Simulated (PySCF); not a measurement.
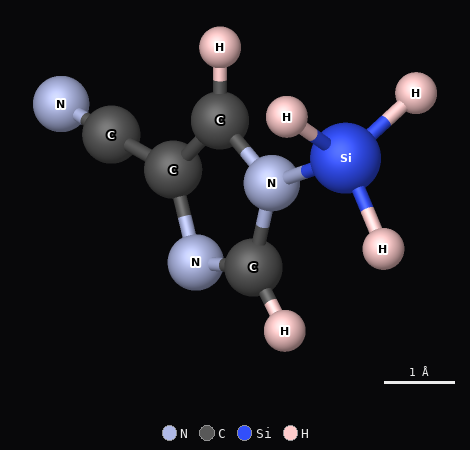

Figure 1. The structure (ball-and-stick view, seen at a tilt).

Spin–spin coupling calculation, with input and output: C4H5N3Si

System: C4H5N3Si.
Method: OLYP/6-31++G** indirect spin-spin coupling, non-relativistic, gas phase (PySCF 2.14.0).

The geometry comes from this level: GFN2-xTB.

**Log**
```
coarse grid: 12256 points
cycle   1  E = -609.1022424437  dE =  1.279e+00  |g| = 4.968e-01  |ddm| = 1.094e+01
cycle   2  E = -608.7779871881  dE =  3.243e-01  |g| = 1.231e+00  |ddm| = 5.705e+00
cycle   3  E = -609.1556244451  dE = -3.776e-01  |g| = 2.430e-01  |ddm| = 3.415e+00
cycle   4  E = -609.1681162922  dE = -1.249e-02  |g| = 1.004e-01  |ddm| = 1.173e+00
cycle   5  E = -609.1700258794  dE = -1.910e-03  |g| = 4.850e-02  |ddm| = 2.592e-01
cycle   6  E = -609.1704910987  dE = -4.652e-04  |g| = 1.729e-02  |ddm| = 1.394e-01
cycle   7  E = -609.1705573623  dE = -6.626e-05  |g| = 5.529e-03  |ddm| = 6.763e-02
cycle   8  E = -609.1705654285  dE = -8.066e-06  |g| = 1.289e-03  |ddm| = 1.756e-02
final grid: 116600 points
cycle   9  E = -609.0614924763  dE = -6.913e-05  |g| = 8.172e-03  |ddm| = 3.530e-01
cycle  10  E = -609.0614666657  dE =  2.581e-05  |g| = 1.272e-02  |ddm| = 7.250e-02
cycle  11  E = -609.0615082491  dE = -4.158e-05  |g| = 3.247e-03  |ddm| = 3.022e-02
cycle  12  E = -609.0615105155  dE = -2.266e-06  |g| = 1.129e-03  |ddm| = 1.050e-02
cycle  13  E = -609.0615107565  dE = -2.410e-07  |g| = 4.302e-04  |ddm| = 5.701e-03
cycle  14  E = -609.0615107993  dE = -4.279e-08  |g| = 1.043e-04  |ddm| = 1.356e-03
cycle  15  E = -609.0615108016  dE = -2.311e-09  |g| = 5.056e-05  |ddm| = 6.009e-04
cycle  16  E = -609.0615108022  dE = -6.215e-10  |g| = 1.444e-05  |ddm| = 1.105e-04
```

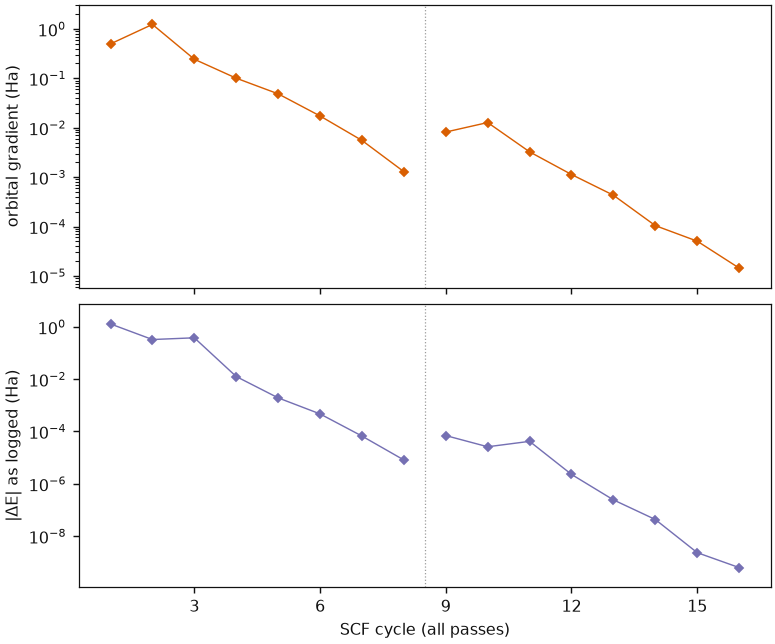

Figure 2. Convergence of the self-consistent field: orbital gradient and size of the energy change against the SCF cycle. The dotted line marks the change from a coarse to the final integration grid. The first 8 cycles use a coarse grid, the final grid takes over at cycle 9, and the field converges after 16 cycles in all.

```
converged SCF energy = -609.0615108022

Indirect spin-spin couplings (Hz)
  i      j    bonds     total        FC       PSO       DSO        SD
  0 N    1 C    1     -8.626    -5.823     1.377    -0.018    -4.162
  0 N    2 C    2      3.683     3.338     0.134     0.055     0.157
  0 N    3 C    3     -1.577    -1.472     0.255     0.029    -0.388
  0 N    4 N    4      0.180    -0.004     0.111    -0.013     0.086
  0 N    7 N    3      0.360     0.453    -0.108    -0.012     0.027
  0 N    8 H    4      0.445     0.349     0.018     0.075     0.003
  1 C    2 C    1    122.181   123.874    -2.039     0.347         -
  1 C    3 C    2      6.785     6.729     0.030     0.025         -
  1 C    4 N    3     -0.656    -0.638    -0.039     0.022    -0.001
  1 C    6 C    3      9.736     9.659     0.153    -0.076         -
  1 C    7 N    2     -6.096    -6.178     0.114    -0.012    -0.020
  1 C    8 H    3      0.910     0.841     0.031     0.037         -
  1 C    9 H    5      0.360     0.436     0.118    -0.194         -
  1 C   10 H    5     -0.173    -0.141     0.079    -0.110         -
  1 C   11 H    5     -0.175    -0.143     0.079    -0.110         -
  2 C    3 C    1     85.055    90.429    -5.704     0.331         -
  2 C    4 N    2     -5.454    -5.280     0.094    -0.022    -0.246
  2 C    5 Si   3     -3.782    -3.524    -0.213     0.055    -0.100
  2 C    6 C    2      0.450     0.421     0.003     0.025         -
  2 C    7 N    1     -6.063    -8.832     3.057    -0.125    -0.163
  2 C    8 H    2      5.095     6.132    -0.721    -0.317         -
  2 C    9 H    4      0.502     0.664     0.123    -0.286         -
  2 C   10 H    4     -0.237    -0.159     0.111    -0.190         -
  2 C   11 H    4     -0.235    -0.156     0.111    -0.190         -
  2 C   12 H    3     10.649    10.986     0.273    -0.609         -
  3 C    4 N    1    -19.199   -21.650     2.695    -0.136    -0.107
  3 C    5 Si   2     -2.601    -2.686     0.054     0.020     0.010
  3 C    6 C    2      5.529     5.709    -0.196     0.016         -
  3 C    7 N    2      0.664     0.231     0.375     0.004     0.054
  3 C    8 H    1    190.187   189.128    -0.069     1.128         -
  3 C    9 H    3      3.867     4.171     0.129    -0.434         -
  3 C   10 H    3      0.416     0.485    -0.075     0.006         -
  3 C   11 H    3      0.402     0.472    -0.074     0.004         -
  3 C   12 H    3      1.593     1.978     0.251    -0.637         -
  4 N    5 Si   1     13.095    13.574    -1.041     0.055     0.506
  4 N    6 C    1    -10.983   -13.430     2.776    -0.143    -0.187
  4 N    7 N    2     -0.950    -0.455    -0.547    -0.002     0.054
  4 N    8 H    2     -5.200    -5.620     0.350     0.077    -0.006
  4 N    9 H    2     -1.477    -1.544     0.066     0.002    -0.001
  4 N   10 H    2     -1.495    -1.551     0.038     0.018    -0.001
  4 N   11 H    2     -1.498    -1.553     0.038     0.018    -0.001
  4 N   12 H    2     -9.079    -9.515     0.371     0.079    -0.014
  5 Si   6 C    2     -1.942    -2.017     0.101     0.019    -0.046
  5 Si   7 N    3     -0.428    -0.496     0.036    -0.028     0.061
  5 Si   8 H    3     -1.264    -1.386     0.086     0.009     0.028
  5 Si   9 H    1   -196.000  -196.059     0.880    -0.222    -0.599
  5 Si  10 H    1   -198.898  -198.986     0.928    -0.214    -0.626
  5 Si  11 H    1   -198.937  -199.025     0.928    -0.214    -0.626
  5 Si  12 H    3     -0.770    -0.865     0.044     0.031     0.020
  6 C    7 N    1     -8.093   -11.893     4.630    -0.107    -0.724
  6 C    8 H    3      6.325     6.623     0.318    -0.615         -
  6 C    9 H    3      2.167     2.150    -0.173     0.190         -
  6 C   10 H    3      1.469     1.672     0.077    -0.280         -
  6 C   11 H    3      1.447     1.648     0.076    -0.278         -
  6 C   12 H    1    211.755   210.708    -0.156     1.204         -
  7 N    8 H    3      0.178    -0.155     0.055     0.248     0.029
  7 N   12 H    2    -10.247   -11.031     0.630     0.179    -0.024
  8 H    9 H    4     -0.827     0.238     0.700    -1.766         -
  8 H   10 H    4      0.326     0.090    -0.270     0.506         -
  8 H   11 H    4      0.311     0.082    -0.263     0.492         -
  8 H   12 H    4      0.556     1.362     1.591    -2.397         -
  9 H   10 H    2      2.018     3.880     0.524    -2.386         -
  9 H   11 H    2      2.067     3.929     0.524    -2.387         -
  9 H   12 H    4      0.983     0.174    -0.793     1.601         -
 10 H   11 H    2      7.805     9.568     0.547    -2.310         -
 10 H   12 H    4     -0.946    -0.274     0.455    -1.127         -
 11 H   12 H    4     -0.942    -0.275     0.450    -1.118         -
```

This output came from the following input.

**Input file**
```
{"job": {"kind": "j", "xc": "OLYP", "basis": "6-31++G**"}, "charge": 0, "multiplicity": 1}
N      4.139272     0.378747     0.292626
C      3.033768     0.102582     0.165851
C      1.669554    -0.199426     0.020369
C      0.601059     0.643142     0.204776
N     -0.527841    -0.081577    -0.047804
Si    -2.187088     0.501752     0.037270
C     -0.078710    -1.331329    -0.373986
N      1.207282    -1.440453    -0.345034
H      0.564246     1.674517     0.489433
H     -2.984342    -0.665519    -0.317217
H     -2.398625     0.953462     1.410114
H     -2.294600     1.592579    -0.928147
H     -0.748363    -2.127991    -0.625979
```

The first line tells a small driver script what to run in PySCF; the rest is the geometry in Å.

Launched with:
```bash
OMP_NUM_THREADS=1 python <driver script> task.json out
```

**Key numbers**

- outcome: converged
- total energy: −609.061511 hartree
- HOMO: −6.20 eV
- LUMO: −1.65 eV
- dipole moment: 7.75 D
- hardware: 1 CPU thread, shared host
- wall time: 43 s
- peak memory: 0.61 GiB

**Remarks**

Settings noted for this run: OLYP/6-31++G**.

Hardware used: one thread of Intel Xeon Platinum 8488C. The machine was shared with other jobs.
